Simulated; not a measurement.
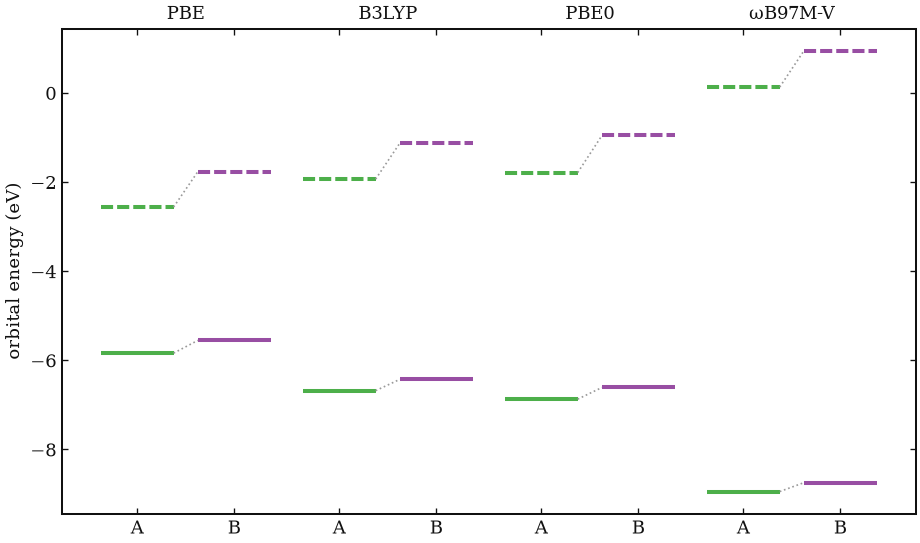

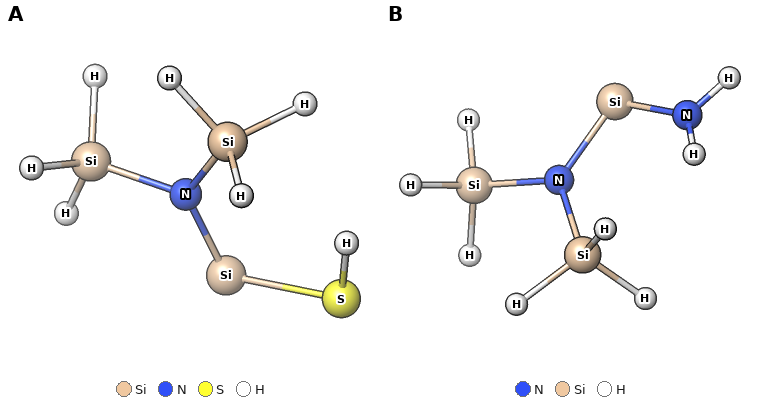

One change: A, Si₃NH₇S (SMILES [SiH3]N([SiH3])[Si]S), becomes B, Si₃N₂H₈ (SMILES N[Si]N([SiH3])[SiH3]). SH on Si is replaced by NH₂. HOMO (solid) and LUMO (dashed) computed in def2-TZVPP at PBE0-D4/def2-TZVP geometries, both minima by their frequencies, gas phase. Empty levels above zero depend strongly on the basis.

> What does the change do to HOMO and LUMO?

PBE: the HOMO rises by 0.29 eV, the LUMO rises by 0.79 eV, and the separation goes from 3.28 to 3.79 eV. B3LYP: the HOMO rises by 0.25 eV, the LUMO rises by 0.81 eV, and the separation goes from 4.75 to 5.30 eV. PBE0: the HOMO rises by 0.26 eV, the LUMO rises by 0.83 eV, and the separation goes from 5.08 to 5.65 eV. ωB97M-V: the HOMO rises by 0.20 eV, the LUMO rises by 0.82 eV, and the separation goes from 9.08 to 9.69 eV.

> Do the functionals agree on the effect?

They agree on the direction for both levels; the HOMO shift lies between 0.20 and 0.29 eV and the LUMO shift between 0.79 and 0.83 eV, while the separations themselves differ by up to 5.9 eV between functionals.

Note: one conformer of each flexible molecule.
